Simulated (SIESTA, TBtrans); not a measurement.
# Green-function transport: 21 atomic layers of InAs(001), As-terminated, between W(100) leads (relaxed at zero bias, lead layers held), part 2 of 3

A study of how the conductance of 21 atomic layers of InAs(001), As-terminated, between W(100) leads (relaxed at zero bias, lead layers held) changes with the level of theory. The current runs along the third cell vector; the first and last atoms are layers of the leads.

SIESTA 5.4.2 and TBtrans 5.4.2; PBE, numerical atomic orbitals (DZP), PseudoDojo norm-conserving files converted to PSML; other levels are named step by step (the session's first sound run).

So far. Step 2 (Relaxing the channel): The path lists 8 of the run's 9 geometries; the energy of the last one is missing from the table. From the first geometry to the last the energy changes by -1.35 eV. Step 3 (Bulk run of the lead): SIESTA lists orbital radii in bohr. The longest on the lead's atoms, 6.68 bohr, is 3.54 Å, so two such orbitals overlap up to 7.07 Å; the nearest atoms of layers two apart are 8.26 Å apart.

## (4) Self-consistent junction, 0 V, case PBE, DZP, periodic

This step: PBE, numerical atomic orbitals (DZP), PseudoDojo norm-conserving files converted to PSML; periodic run of the junction (SIESTA 5.4.2).

System of this step: 21 atomic layers of InAs(001), As-terminated, between W(100) leads as built, then relaxed. The cell holds 47 atoms: 26 W, 11 As and 10 In. Its edges and angles: a = 4.497 Å, b = 4.497 Å, c = 52.896 Å, α = 90.0°, β = 90.0°, γ = 90.0°. Regions: left electrode layer, 8 atoms (8 W); scattering region, 31 atoms (10 W, 11 As and 10 In); right electrode layer, 8 atoms (8 W). The structure's axis is c.

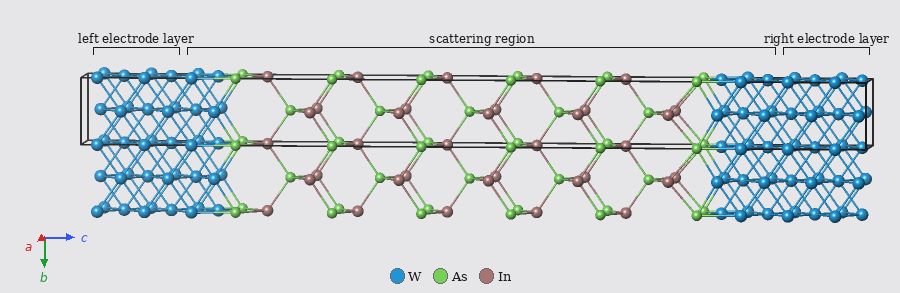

The cell of this step (tungsten blue, arsenic green, indium brown). 1×2×1 cells are drawn. Some periodic images of atoms are drawn too.

The junction runs as a periodic cell, and its Hamiltonian is saved for the transmission.

DEV.fdf

```
SystemLabel DEV
NumberOfAtoms 47
NumberOfSpecies 3
%block ChemicalSpeciesLabel
  1 74 W
  2 33 As
  3 49 In
%endblock ChemicalSpeciesLabel
LatticeConstant 1.0 Ang
%block LatticeVectors
  4.497199 0.000000 0.000000
  0.000000 4.497199 0.000000
  0.000000 0.000000 52.895923
%endblock LatticeVectors
AtomicCoordinatesFormat Ang
%block AtomicCoordinatesAndAtomicSpecies
  0.000000 0.000000 0.795000 1
  2.248600 2.248600 0.795000 1
  2.248600 0.000000 2.385000 1
  0.000000 2.248600 2.385000 1
  0.000000 0.000000 3.975000 1
  2.248600 2.248600 3.975000 1
  2.248600 0.000000 5.565000 1
  0.000000 2.248600 5.565000 1
  0.000001 0.000001 7.138191 1
  2.248600 2.248600 7.216359 1
  2.248600 0.000000 8.724613 1
  0.000000 2.248600 8.677802 1
  0.000000 0.000000 10.115232 2
  2.248600 0.000000 12.035017 3
  2.248600 2.248600 13.582876 2
  0.000000 2.248600 15.127017 3
  0.000000 0.000000 16.614802 2
  2.248600 0.000000 18.119122 3
  2.248600 2.248600 19.610573 2
  0.000000 2.248600 21.125342 3
  0.000000 0.000000 22.632731 2
  2.248600 0.000000 24.146443 3
  2.248600 2.248600 25.658535 2
  0.000000 2.248600 27.162312 3
  -0.000000 0.000000 28.667903 2
  2.248600 0.000000 30.174466 3
  2.248600 2.248600 31.686477 2
  0.000000 2.248600 33.187639 3
  0.000000 0.000000 34.701779 2
  2.248600 0.000000 36.182373 3
  2.248600 2.248600 37.716566 2
  0.000000 2.248600 39.269484 3
  0.000000 0.000001 41.193327 2
  2.248600 0.000000 42.623941 1
  0.000000 2.248600 42.574400 1
  0.000000 0.000000 44.167164 1
  2.248601 2.248601 44.084766 1
  2.248600 0.000000 45.747800 1
  0.000000 2.248600 45.752992 1
  0.000000 0.000000 47.330923 1
  2.248600 2.248600 47.330923 1
  2.248600 0.000000 48.920923 1
  0.000000 2.248600 48.920923 1
  0.000000 0.000000 50.510923 1
  2.248600 2.248600 50.510923 1
  2.248600 0.000000 52.100923 1
  0.000000 2.248600 52.100923 1
%endblock AtomicCoordinatesAndAtomicSpecies
XC.Functional GGA
XC.Authors PBE
PAO.BasisSize DZP
PAO.EnergyShift 0.01 Ry
PAO.SplitNorm 0.15
Mesh.Cutoff 300 Ry
ElectronicTemperature 300 K
Spin non-polarized
MaxSCFIterations 200
SCF.MustConverge true
SCF.DM.Tolerance 0.0001
SCF.H.Tolerance 0.001 eV
SCF.Mixer.Method Pulay
SCF.Mixer.Weight 0.05
SCF.Mixer.History 10
WriteMullikenPop 1
%block kgrid.MonkhorstPack
  6 0 0 0.0
  0 6 0 0.0
  0 0 2 0.0
%endblock kgrid.MonkhorstPack
%block TS.Elecs
  Left
  Right
%endblock TS.Elecs
%block TS.Elec.Left
  HS ELEC.TSHS
  DM-init bulk
  chemical-potential Left
  semi-inf-direction -A3
  electrode-position 1
  bulk true
  Eta 0.0001 eV
  Out-of-core true
  tbt.Out-of-core false
%endblock TS.Elec.Left
%block TS.Elec.Right
  HS ELEC.TSHS
  DM-init bulk
  chemical-potential Right
  semi-inf-direction +A3
  electrode-position end -1
  bulk true
  Eta 0.0001 eV
  Out-of-core true
  tbt.Out-of-core false
%endblock TS.Elec.Right
%block TS.ChemPots
  Left
  Right
%endblock TS.ChemPots
%block TS.ChemPot.Left
  mu V/2
  contour.eq
    begin
      C-Left
      T-Left
    end
%endblock TS.ChemPot.Left
%block TS.Contour.C-Left
  part circle
  from -100.0 eV + V/2 to -10 kT + V/2
  points 40
  method g-legendre
%endblock TS.Contour.C-Left
%block TS.Contour.T-Left
  part tail
  from prev to inf
  points 10
  method g-fermi
%endblock TS.Contour.T-Left
%block TS.ChemPot.Right
  mu -V/2
  contour.eq
    begin
      C-Right
      T-Right
    end
%endblock TS.ChemPot.Right
%block TS.Contour.C-Right
  part circle
  from -100.0 eV - V/2 to -10 kT - V/2
  points 40
  method g-legendre
%endblock TS.Contour.C-Right
%block TS.Contour.T-Right
  part tail
  from prev to inf
  points 10
  method g-fermi
%endblock TS.Contour.T-Right
TS.Elecs.Neglect.Principal true
TS.Contours.Eq.Pole 2.5 eV
%block TS.Contours.nEq
  neq
%endblock TS.Contours.nEq
%block TS.Contour.nEq.neq
  part line
  from -|V|/2 - 5 kT to |V|/2 + 5 kT
  delta 0.02 eV
  method mid-rule
%endblock TS.Contour.nEq.neq
Diag.ParallelOverK true
SaveElectrostaticPotential true
DM.UseSaveDM true
SolutionMethod diagon
TS.HS.Save true
```

Run with:

```sh
$ OMP_NUM_THREADS=1 mpirun -n 4 siesta DEV.fdf > periodic.scf0.out
```

Output:

```text
[set-up: chosen lines alone; mixer, timer, moment and ruler lines and repeats of a warning are left out throughout]
                           *  WELCOME TO SIESTA  *
reinit: Reading from file DEV.fdf
reinit: System Label: DEV
Semicore shell(s) with  8 electrons included in the valence for W
Semicore shell(s) with 10 electrons included in the valence for As
Semicore shell(s) with 10 electrons included in the valence for In
# WARNING: This information might be incomplete!
siesta: System type = bulk
initatomlists: Number of atoms, orbitals, and projectors:     47   872  1210
redata: Spin configuration                          = none
redata: Mesh Cutoff                                 =   300.0000 Ry
redata: Max. number of SCF Iter                     =      200
Total number of electrons:   659.000000
siesta: k-grid: Number of k-points = 46
Attempting to read DM from file... Failed...
InitMesh: MESH = 48 x 48 x 576 = 1327104
InitMesh: Mesh cutoff (required, used) =   300.000   314.848 Ry
[...]
iscf     Eharris(eV)        E_KS(eV)     FreeEng(eV)     dDmax    Ef(eV) dHmax(eV)
   scf:    1  -102821.318773  -103251.059068  -103251.091216  1.379081 -2.409017101.764523
   scf:    2    -4500.929640   -71953.158232   -71953.227993  1.569943 -4.059687**********
   scf:    3  -100407.190969  -103365.949908  -103365.982520  1.592815 -2.611763 67.842404
   scf:    4  -103451.705871  -103415.351922  -103415.387464  0.084285 -2.729050 41.132797
   scf:    5  -103435.145344  -103426.257372  -103426.294150  0.021552 -2.757420 31.001676
   scf:    6  -103440.774977  -103434.595996  -103434.632938  0.024481 -2.789436 21.198128
   scf:    7  -103447.735771  -103443.776267  -103443.812032  0.071962 -2.948193  6.025012
   scf:    8  -103445.479744  -103446.227959  -103446.261704  0.071217 -3.113848 12.384542
   scf:    9  -103453.211777  -103450.508266  -103450.542471  0.099460 -3.318214  3.589931
   scf:   10  -103445.872805  -103449.759843  -103449.792426  0.054447 -3.435267 11.289901
   scf:   11  -103450.955552  -103451.509731  -103451.543350  0.039968 -3.451257  5.149127
   scf:   12  -103452.197855  -103451.897883  -103451.932068  0.008947 -3.443782  4.124201
   scf:   13  -103451.765531  -103452.079711  -103452.114372  0.014309 -3.415686  3.017010
   scf:   14  -103452.302999  -103452.232090  -103452.266089  0.006140 -3.416330  0.838824
   scf:   15  -103452.089470  -103452.215304  -103452.249193  0.006787 -3.418158  1.569362
   scf:   16  -103452.265926  -103452.257355  -103452.291287  0.006591 -3.422037  0.333213
   scf:   17  -103452.256568  -103452.259152  -103452.293178  0.001667 -3.428889  0.261659
   scf:   18  -103452.262343  -103452.261049  -103452.295125  0.001128 -3.429338  0.126834
   scf:   19  -103452.261750  -103452.261560  -103452.295752  0.001167 -3.432821  0.082881
   scf:   20  -103452.262148  -103452.261889  -103452.296117  0.000657 -3.432676  0.049417
   scf:   21  -103452.262296  -103452.262201  -103452.296469  0.001091 -3.430497  0.056714
   scf:   22  -103452.262316  -103452.262287  -103452.296578  0.000381 -3.430474  0.014341
   scf:   23  -103452.262325  -103452.262308  -103452.296611  0.000174 -3.430422  0.016345
   scf:   24  -103452.262342  -103452.262328  -103452.296646  0.000273 -3.430176  0.010306
   scf:   25  -103452.262354  -103452.262344  -103452.296678  0.000397 -3.429984  0.003960
   scf:   26  -103452.262345  -103452.262345  -103452.296684  0.000193 -3.429930  0.003496
   scf:   27  -103452.262346  -103452.262346  -103452.296686  0.000057 -3.429883  0.001991
   scf:   28  -103452.262350  -103452.262348  -103452.296687  0.000040 -3.429838  0.001640
   scf:   29  -103452.262357  -103452.262353  -103452.296688  0.000077 -3.429718  0.001251
   scf:   30  -103452.262358  -103452.262355  -103452.296689  0.000047 -3.429637  0.000754
SCF Convergence by DM+H criterion
max |DM_out - DM_in|         :     0.0000465118
max |H_out - H_in|      (eV) :     0.0007540716
SCF cycle converged after 30 iterations
[...]
siesta: E_KS(eV) =          -103452.2624
[...]
Max    0.407123    constrained
[...]
siesta: Final energy (eV):
siesta:  Band Struct. =  -18390.828045
siesta:       Kinetic =   48557.207530
siesta:       Hartree =  241315.787941
siesta:         Edftu =       0.000000
siesta:       Eso     =       0.000000
siesta:    Ext. field =       0.000000
siesta:         Exch. =  -22791.501405
siesta:         Corr. =   -1479.851958
siesta:     Bulk bias =       0.000000
siesta:   Exch.-corr. =  -24271.353363
siesta:  Ion-electron = -533578.509793
siesta:       Ion-ion =  164524.605330
siesta:       Ekinion =       0.000000
siesta: D3 dispersion =       0.000000
siesta:         Total = -103452.262355
siesta:         Fermi =      -3.429637
[...]
WARNING: BASIS_ENTHALPY and BASIS_HARRIS_ENTHALPY files are deprecated. They will be removed in future releases.
[...]
Job completed
Job completed
```

Run time: 17 min. Hardware: 4 MPI ranks of Arm Neoverse V1, shared host; peak memory 2.1 GiB.

Numbers from this step:

```yaml
free_energy: -103452.2967 eV
fermi_energy: -3.430 eV
orbitals: 872
lead_step: 0.05814 eV
```

This run is periodic; the leads' self-energies come in only at the next step. Counted from each run's Fermi level, the end layer's on-site energies lie 0.058 eV from those of the bulk electrode, a step that scatters a little. The largest force on an atom between the electrode layers is 0.40 eV/Å.

## (5) Transmission at zero bias, case PBE, DZP, periodic

This step: PBE, numerical atomic orbitals (DZP), PseudoDojo norm-conserving files converted to PSML; Hamiltonian of the periodic cell between leads' self-energies (TBtrans 5.4.2).

With the Hamiltonian fixed, the transmission follows on an energy grid along the real axis; no further self-consistency is needed.

TBT.fdf

```
TS.Voltage 0 eV
TBT.HS DEV.TSHS
%block TBT.k
  6 0 0 0.0
  0 6 0 0.0
  0 0 1 0.0
%endblock TBT.k
%block TBT.Contour.line
  from -1.02 eV to 1.02 eV
  delta 0.04 eV
  method mid-rule
%endblock TBT.Contour.line
TBT.T.Bulk true
TBT.DOS.Gf true
TBT.T.Eig 3
TBT.Elecs.Eta 0.0001 eV
%include DEV.fdf
```

Run with:

```sh
$ OMP_NUM_THREADS=1 mpirun -n 4 tbtrans TBT.fdf > periodic.tbt0.out
```

Output:

```text
[set-up: chosen lines alone; mixer, timer, moment and ruler lines and repeats of a warning are left out throughout]
                           *  WELCOME TO TBtrans  *
reinit: Reading from file TBT.fdf
reinit: System Label: DEV
tbt: Number of transport k-points = 20
tbt: Electronic temperature (reference)             =  300.0000 K
tbt: No applied bias
tbt:           >> Electrodes <<
tbt: >> Left
tbt:   Chemical shift                               =    0.000000 eV
tbt:   Electronic temperature                       =  300.000000 K
tbt:   Electrode self-energy imaginary Eta          =  0.1000E-03 eV
tbt: >> Right
tbt:   Chemical shift                               =    0.000000 eV
tbt:   Electronic temperature                       =  300.000000 K
tbt:   Electrode self-energy imaginary Eta          =  0.1000E-03 eV
ts:              >> TBtrans contour <<
 Left principal cell is perfect!
 Right principal cell is perfect!
Region (31): [A]-device
  [ 9 -- 39 ]
  [ 1 -- 8 ]
  [ 9 -- 14 ]
  [ 40 -- 47 ]
  [ 32 -- 39 ]
Region (6): [TRI] device region
tbt: [memory] sum of electrode and sparse: 24.605 MB
tbt: Estimated file size of DEV.TBT.nc: 3.426 MB
[...]
Currents (ensure entire Fermi function window):
Left -> Right, V [V] / I [A]:  0.00000     V /  0.00000     A
Left -> Right, V [V] / P [W]:  0.00000     V /  0.00000     W
```

Wall time 1.8 min (4 MPI ranks); peak memory 0.29 GiB.

This step gave:

| Item | Value |
| --- | --- |
| transmission at the Fermi level | 0.001268 |
| open channels of the lead | 2.166 |
| conductance | 0.002409 G₀ |
| conductance per area | 9.23e11 S/m² |

One spin. The transmission by energy, zero at the Fermi level:

```csv
energy (eV),transmission
-1.000,0.00172
-0.880,0.0797
-0.840,0.00642
-0.720,0.102
-0.680,7.1e-4
-0.520,8.5e-5
-0.400,0.0152
-0.240,4.5e-4
-0.080,0.0132
0.000,0.00127
0.080,5.8e-4
0.240,0.00438
0.400,0.0219
0.520,0.0302
0.600,0.113
0.680,0.172
0.840,0.0481
1.000,0.161
```

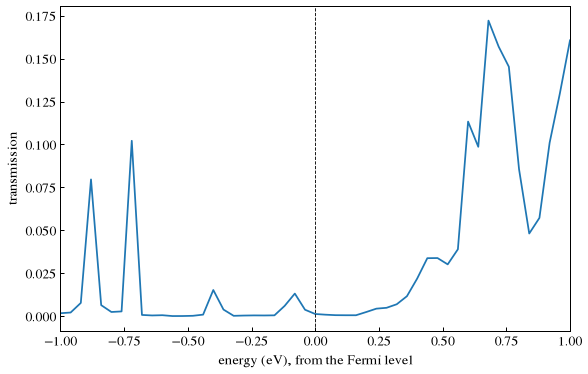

Transmission against energy.

At the mean Fermi level; k in fractions of b1, b2. Transmission by k:

```csv
k1,k2,weight,t
-0.3333,0,0.05556,0.001848
-0.1667,0,0.05556,0.009506
0,0,0.02778,1.03e-7
0.5,0,0.02778,3.39e-9
-0.3333,0.1667,0.05556,1.27e-8
-0.1667,0.1667,0.05556,1.99e-5
0,0.1667,0.05556,0.009009
0.1667,0.1667,0.05556,1.99e-5
0.3333,0.1667,0.05556,1.27e-8
0.5,0.1667,0.05556,5.63e-16
-0.3333,0.3333,0.05556,2.09e-8
-0.1667,0.3333,0.05556,1.03e-8
0,0.3333,0.05556,0.002413
0.1667,0.3333,0.05556,1.03e-8
0.3333,0.3333,0.05556,2.09e-8
0.5,0.3333,0.05556,1.51e-8
-0.3333,0.5,0.05556,1.30e-8
-0.1667,0.5,0.05556,3.67e-16
0,0.5,0.02778,6.46e-9
0.5,0.5,0.02778,2.63e-7
```

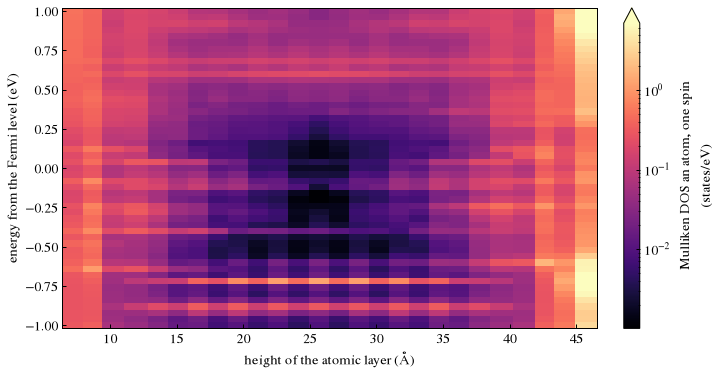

Mulliken DOS an atom, one spin over height of the atomic layer and energy from the Fermi level.

One spin. Open channels of the lead against energy, zero at the Fermi level:

```csv
energy (eV),open channels of the lead
-1.000,2.72
-0.920,2.72
-0.800,2.72
-0.720,2.72
-0.600,2.72
-0.520,2.50
-0.400,2.39
-0.320,2.39
-0.200,2.28
-0.120,1.83
0.000,2.17
0.120,2.28
0.200,2.83
0.320,3.28
0.400,3.61
0.480,3.61
0.600,3.83
0.720,4.55
0.800,4.78
0.880,4.78
1.000,4.55
```

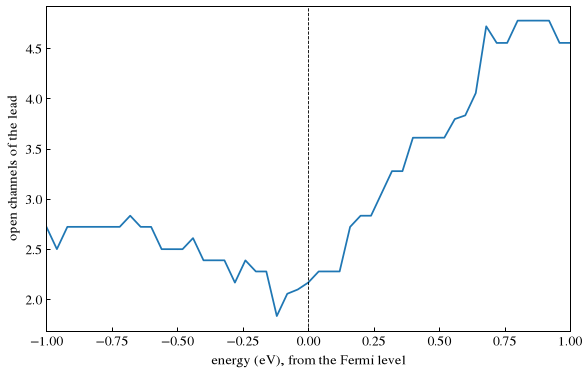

Open channels of the lead against energy.

One spin; device region. Density of states, device against energy, zero at the Fermi level; read off at these points:

```csv
energy (eV),"density of states, device (states/eV)"
-1.000,10.8
-0.880,13.2
-0.760,24.4
-0.720,41.5
-0.640,18.3
-0.520,6.31
-0.400,7.36
-0.280,5.86
-0.240,8.59
-0.160,3.74
-0.080,7.69
-0.040,4.87
0.000,3.64
0.040,5.88
0.160,3.44
0.280,5.66
0.400,8.06
0.520,7.93
0.640,9.87
0.760,12.9
0.880,23.1
0.960,34.1
1.000,29.2
```

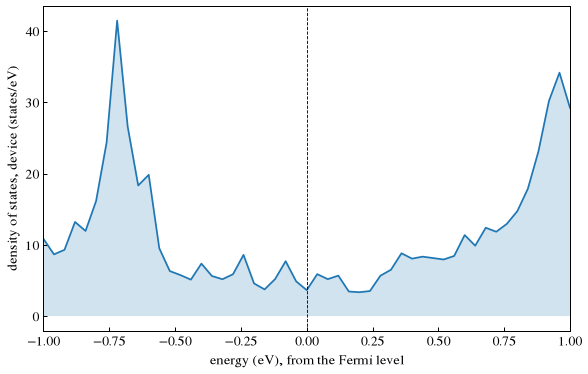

Density of states, device, plotted against energy.

The eigenchannel transmission by energy, zero at the Fermi level:

```csv
energy (eV),channel 1,channel 2,channel 3
-1.000,0.00153,1.9e-4,2.7e-7
-0.920,0.00659,0.00112,4.9e-7
-0.800,0.00233,1.1e-4,6.9e-8
-0.720,0.102,6.3e-5,2.0e-6
-0.600,3.3e-4,2.3e-4,1.0e-8
-0.520,8.1e-5,3.3e-6,4.3e-7
-0.400,0.0152,5.8e-7,3.0e-9
-0.320,2.1e-4,3.0e-7,2.6e-9
-0.200,4.1e-4,3.2e-8,1.7e-9
-0.120,0.00599,1.1e-7,1.2e-9
0.000,0.00127,3.3e-8,4.6e-10
0.120,5.4e-4,4.0e-8,8.8e-10
0.200,0.00236,4.2e-5,6.8e-10
0.320,0.00588,0.00106,5.5e-10
0.400,0.0179,0.00399,5.6e-10
0.480,0.0281,0.00575,6.1e-10
0.600,0.0990,0.0143,9.8e-10
0.720,0.140,0.0175,2.6e-9
0.800,0.0782,0.00734,6.4e-9
0.880,0.0384,0.0189,1.5e-8
1.000,0.152,0.00838,2.9e-8
```

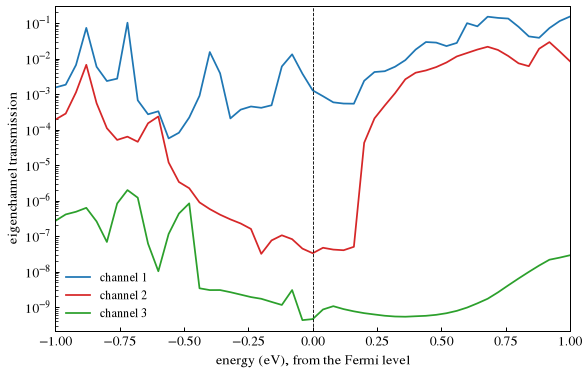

Eigenchannel transmission against energy.

The conductance is 0.00241 G0. That is a thermal mean; T at the Fermi level itself gives 0.00127 G0. The layers next to the electrodes carry up to 6.2 times the density of states of their neighbours, as a mean over the energy window, which a clean join to the bulk electrodes would not give, so these densities of states aren't the junction's own. In two junctions of this kind that were run again with their own Hamiltonian in the electrode layers, the excess vanished and the conductance moved by 4 and 5 % (one of them with a smaller broadening too); single k-points can move more. A single transverse k-point gives 42 % of T at the Fermi level, so the value hangs on the mesh. By hand: With G0 = 2e²/h = 77.48 µS, G = 0.00241 × 77.48 µS = 0.187 µS, a resistance of 5.36 MΩ a cell. Per area that is a resistance of 1.08 Ω µm². The largest transmission lies at k = (-0.17, 0.00), 0.0095.

## (6) The junction at zero bias, case basis SZP

This step: PBE, numerical atomic orbitals (SZP), PseudoDojo norm-conserving files converted to PSML; periodic run of the junction (SIESTA 5.4.2).

Changed here: basis SZP. A smaller basis is cheaper as a rule and a larger one more complete; the conductance shows what that is worth. The electrode was run again at this level first.

Edit DEV.fdf of step 4 so:

```diff
@@ -66,3 +66,3 @@
 XC.Authors PBE
-PAO.BasisSize DZP
+PAO.BasisSize SZP
 PAO.EnergyShift 0.01 Ry
```

Run with:

```sh
$ OMP_NUM_THREADS=1 mpirun -n 4 siesta DEV.fdf > szp.scf0.out
```

Output:

```text
[...]
initatomlists: Number of atoms, orbitals, and projectors:     47   632  1210
siesta: k-grid: Number of k-points = 46
Attempting to read DM from file... Failed...
InitMesh: MESH = 48 x 48 x 576 = 1327104
[...]
iscf     Eharris(eV)        E_KS(eV)     FreeEng(eV)     dDmax    Ef(eV) dHmax(eV)
[...]
scf:   26  -103444.248700  -103444.248702  -103444.278226  0.000091 -3.422054  0.004680
   scf:   27  -103444.248713  -103444.248708  -103444.278229  0.000106 -3.421729  0.001194
   scf:   28  -103444.248711  -103444.248709  -103444.278230  0.000019 -3.421692  0.001088
   scf:   29  -103444.248717  -103444.248713  -103444.278230  0.000028 -3.421646  0.000973
[...]
SCF Convergence by DM+H criterion
max |DM_out - DM_in|         :     0.0000278637
max |H_out - H_in|      (eV) :     0.0009729395
SCF cycle converged after 29 iterations
siesta:         Total = -103444.248713
siesta:         Fermi =      -3.421646
Job completed
```

Run time: 8.4 min. Hardware: 4 MPI ranks; peak memory 1.7 GiB.

This step gave:

```
free energy  : -103444.2782 eV
Fermi energy : -3.422 eV
orbitals     : 632
lead step    : 0.06159 eV
```

Counted from each run's Fermi level, the end layer's on-site energies lie 0.062 eV from those of the bulk electrode, a step that scatters a little. The largest force on an atom between the electrode layers is 0.44 eV/Å.

[end of part 2 of 3]

[Logs are printed without paths, hosts, clocks, repeated set-up lines and the standing remarks that a program may print on its own settings, such as how far it seeks lower states.]

[Hosts, paths, dates, database ids (printed as entryN), source tags and the programs' standing remarks are cut or masked in the printed files.]

[The hand estimate by Mott's formula is printed only where it lies within 25 % of the full integral.]
